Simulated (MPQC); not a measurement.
# One shape, several levels: CH2BN− (SMILES [BH2-]C#N)

We compute a comparison of 5 runs (UHF/STO-3G, UHF/3-21G, UHF/def2-SVP, UB3LYP/6-31G*, UPBE0/def2-SVP) of CH2BN−. 

The calculation is run with MPQC 2.3.1.

## Step 1: The structure to begin with

The species is CH2BN− (5 atoms), meant as a doublet with charge -1. As SMILES, `[BH2-]C#N`. The shape is that of a GFN2-xTB optimisation.

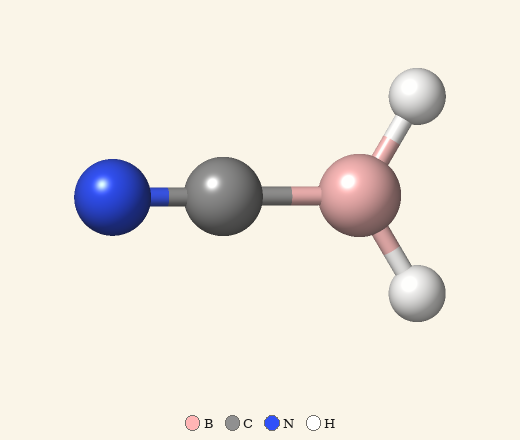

The structure, seen from a chosen angle (boron pink, carbon grey, nitrogen blue, hydrogen white).

## Step 2: Energy and forces at UHF/STO-3G (run 1)

run.in

```
molecule<Molecule>: (
   symmetry = c1
   unit = angstrom
   { atoms geometry } = {
      B  [ -0.479260 0.201310 -0.246440 ]
      C  [ 0.740110 -0.310900 0.381160 ]
      N  [ 1.729380 -0.727540 0.890010 ]
      H  [ -0.889380 -0.271730 -1.280950 ]
      H  [ -1.100840 1.108860 0.256220 ]
   }
)
basis<GaussianBasisSet>: (
   name = "STO-3G"
   molecule = $:molecule
   basisdir = "."
   puream = yes
)
mpqc: (
   checkpoint = no
   savestate = no
   restart = no
   do_energy = yes
   do_gradient = yes
   optimize = no
   mole<UHF>: (
      molecule = $:molecule
      basis = $:basis
      total_charge = -1
      multiplicity = 2
      memory = 1000000000
      print_evals = yes
      print_npa = yes
      maxiter = 120
      value_accuracy = 1e-08
      guess_wavefunction<UHF>: (
         molecule = $:molecule
         total_charge = -1
         multiplicity = 2
         memory = 1000000000
         value_accuracy = 1e-3
         basis<GaussianBasisSet>: (
            name = "3-21G"
            molecule = $:molecule
         )
      )
   )
)
```

The basis set STO-3G is read from a file made from the Basis Set Exchange's data (not shown).

Command:

```console
$ mpqc run.in > run.out
```

What it wrote:

```text
MPQC: Massively Parallel Quantum Chemistry
[...]
      USCF::init: total charge = -1
[...]
      iter     1 energy = -116.4900951711 delta = 1.83998e-01
[...]
  <S^2>      = 1.010277
  total scf energy = -116.5230579248
[...]
Value of the MolecularEnergy: -116.5230579248
  Gradient of the MolecularEnergy:
      1    0.0289475913
      2   -0.0122776202
      3    0.0148364088
      4    0.0142828506
      5   -0.0059507503
      6    0.0073804493
      7   -0.0178073939
      8    0.0074641439
      9   -0.0091775228
     10   -0.0102592487
     11   -0.0105121758
     12   -0.0241978643
[...]
      symmetry = c1
[...]
      nbasis = 17
[...]
    nalpha = 11
    nbeta = 10
[...]
```

Run time: 0.28 s. Hardware: 1 thread of Intel Xeon 6975P-C (Granite Rapids), shared host.

## Step 3: Energy and gradient at UHF/3-21G (run 2)

input.in

```
% emacs should use -*- KeyVal -*- mode
molecule<Molecule>: (
  symmetry = c1
  unit = angstrom
  { atoms geometry } = {
    B  [ -0.479260       0.201310      -0.246440 ]
    C  [ 0.740110      -0.310900       0.381160 ]
    N  [ 1.729380      -0.727540       0.890010 ]
    H  [ -0.889380      -0.271730      -1.280950 ]
    H  [ -1.100840       1.108860       0.256220 ]
  }
)
basis<GaussianBasisSet>: (
  name = "3-21G"
  molecule = $:molecule
  basisdir = "."
  puream = yes
)
mpqc: (
  checkpoint = no
  savestate = no
  restart = no
  do_energy = yes
  do_gradient = yes
  optimize = no
  mole<UHF>: (
    molecule = $:molecule
    basis = $:basis
    total_charge = -1
    multiplicity = 2
    memory = 1000000000
    print_evals = yes
    print_npa = yes
    maxiter = 120
    value_accuracy = 1e-08
    guess_wavefunction<UHF>: (
      molecule = $:molecule
      total_charge = -1
      multiplicity = 2
      memory = 1000000000
      value_accuracy = 1e-3
      basis<GaussianBasisSet>: (
        name = "STO-3G"
        molecule = $:molecule
      )
    )
  )
)
```

The basis set 3-21G is read from a file made from the Basis Set Exchange's data (not shown).

Command:

```console
$ mpqc -o input.out input.in
```

What it wrote:

```text
MPQC: Massively Parallel Quantum Chemistry
[...]
      USCF::init: total charge = -1
[...]
      iter     1 energy = -116.1651922444 delta = 4.13301e-01
[...]
  <S^2>      = 0.910648
  total scf energy = -117.4814113349
[...]
Value of the MolecularEnergy: -117.4814113349
  Gradient of the MolecularEnergy:
      1    0.0281869219
      2   -0.0119436422
      3    0.0144483455
      4   -0.0488789585
      5    0.0206456295
      6   -0.0251266729
      7    0.0222436938
      8   -0.0094138657
      9    0.0114272549
     10   -0.0007634722
     11    0.0003818257
     12   -0.0003284628
[...]
      symmetry = c1
[...]
      nbasis = 31
[...]
    nalpha = 11
    nbeta = 10
[...]
```

Wall time 0.6 s (1 thread of Intel Xeon 6975P-C (Granite Rapids), shared host).

Runs 3 to 4 aren't shown in full; the table further down has their settings and results.

## Step 4: Energy and gradient at UPBE0/def2-SVP (run 5)

input.in

```
% CH2BN
molecule<Molecule>: (
  symmetry = c1
  unit = angstrom
  { atoms geometry } = {
    B  [ -0.479260 0.201310 -0.246440 ]
    C  [ 0.740110 -0.310900 0.381160 ]
    N  [ 1.729380 -0.727540 0.890010 ]
    H  [ -0.889380 -0.271730 -1.280950 ]
    H  [ -1.100840 1.108860 0.256220 ]
  }
)
basis<GaussianBasisSet>: (
  name = "def2-SVP"
  molecule = $:molecule
  basisdir = "."
  puream = yes
)
mpqc: (
  checkpoint = no
  savestate = no
  restart = no
  do_energy = yes
  do_gradient = yes
  optimize = no
  mole<UKS>: (
    molecule = $:molecule
    basis = $:basis
    total_charge = -1
    multiplicity = 2
    memory = 1000000000
    print_evals = yes
    print_npa = yes
    maxiter = 120
    value_accuracy = 1e-08
    functional<SumDenFunctional>: (
      a0 = 0.25
      coefs = [ 0.75 1 ]
      funcs: [ <PBEXFunctional>: () <PBECFunctional>: () ]
    )
    integrator<RadialAngularIntegrator>: ( grid = xfine )
    guess_wavefunction<UHF>: (
      molecule = $:molecule
      total_charge = -1
      multiplicity = 2
      memory = 1000000000
      value_accuracy = 1e-3
      basis<GaussianBasisSet>: (
        name = "STO-2G"
        molecule = $:molecule
      )
    )
  )
)
```

The basis set def2-SVP is read from a file made from the Basis Set Exchange's data (not shown).

Command:

```console
$ mpqc input.in > input.out
```

What it wrote:

```text
MPQC: Massively Parallel Quantum Chemistry
[...]
      USCF::init: total charge = -1
[...]
      iter     1 energy = -112.6637469611 delta = 4.13307e-01
[...]
  Integrated electron density error = 0.000414447127
  iter     1 energy = -118.3790764943 delta = 1.30382e-01
  Integrated electron density error = 0.000435974382
  iter     2 energy = -118.6449436294 delta = 3.90338e-02
[...]
  Integrated electron density error = -0.000000044826
  iter    26 energy = -118.6616842718 delta = 1.96018e-08
  Integrated electron density error = -0.000000044826
  iter    27 energy = -118.6616842719 delta = 1.77552e-08
  Integrated electron density error = -0.000000044826
  iter    28 energy = -118.6616842719 delta = 3.05335e-08
[...]
  <S^2>      = 0.762113
  total scf energy = -118.6616842719
[...]
  Integrated electron density error = -0.000000048216
  Total Gradient:
[...]
Value of the MolecularEnergy: -118.6616842719
  Gradient of the MolecularEnergy:
      1    0.0238018041
      2   -0.0100950305
      3    0.0121883986
      4   -0.0375969401
      5    0.0158864967
      6   -0.0193272013
      7    0.0096466626
      8   -0.0041045792
      9    0.0049499970
     10    0.0014643367
     11    0.0032419241
     12    0.0056598054
[...]
        symmetry = c1
[...]
        nbasis = 52
[...]
      nalpha = 11
      nbeta = 10
[...]
```

Wall time 33 s (1 thread of Intel Xeon 6975P-C (Granite Rapids), shared host); peak memory 0.22 GiB.

## Step 5: The series

```csv
run,level,starting guess,integration grid,energy (Eh),⟨S²⟩,largest force (eV/Å),wall time
1,UHF/STO-3G,3-21G,–,-116.523058,1.010,1.788,0.28 s
2,UHF/3-21G,STO-3G,–,-117.481411,0.911,3.019,0.6 s
3,UHF/def2-SVP,MINI (Huzinaga),–,-118.057252,0.874,4.581,4.2 s
4,UB3LYP/6-31G* (spherical functions),STO-3G,xfine,-118.898043,0.759,1.429,26 s
5,UPBE0/def2-SVP,STO-2G,xfine,-118.661684,0.762,2.322,33 s
```

## Step 6: Results

```
                       quantity          value
            run 5: total energy  -118.66168 Eh
                    run 5: ⟨S²⟩          0.762
run 5: largest force on an atom     2.322 eV/Å
```

In words: Totals of different functionals can't be ranked against each other. In run 1 the basis is minimal, so the values are rough. Spin contamination of the reference: run 1 ⟨S²⟩ = 1.01, run 2 ⟨S²⟩ = 0.91, run 3 ⟨S²⟩ = 0.87. All runs together took 64 s, the longest 33 s.
